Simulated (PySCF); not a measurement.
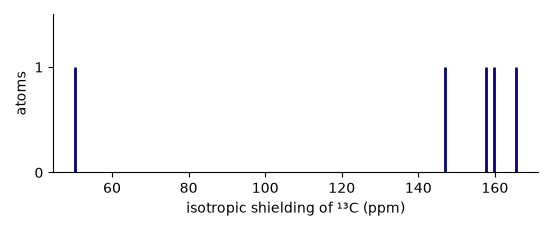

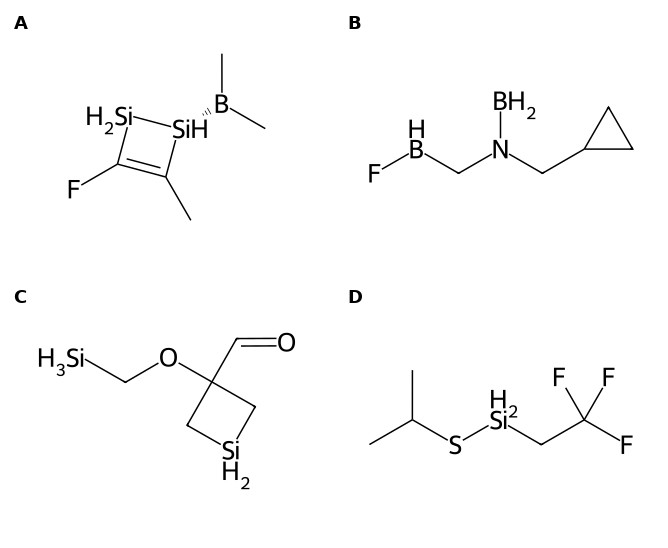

The sticks are computed shieldings of one of the molecules, for one fixed geometry (GFN2-xTB) with near-equal lines merged to their mean. Low shielding means a high chemical shift. Method: GIAO PBE0/pcSseg-1 NMR shielding, non-relativistic, gas phase (PySCF 2.14.0).

Question: Which molecule gives this pattern?

Answer: D, `CC(C)S[SiH2]CC(F)(F)F`. Its 5 C atoms give lines at 50.4, 147.0, 157.8, 159.9, 165.5 ppm.

The geometry is semi-empirical. Around B, Si such bond lengths and angles can be off by a tenth of an ångström or more and by several degrees, and values that hang on the shape move with them.

Time and hardware: 4 timed runs behind this (PBE0/pcSseg-1 NMR shielding; inputs of 21 atoms) needed 76 s to 1.9 min of wall time each, on one thread of Arm Neoverse N1. The hosts were shared with other jobs.
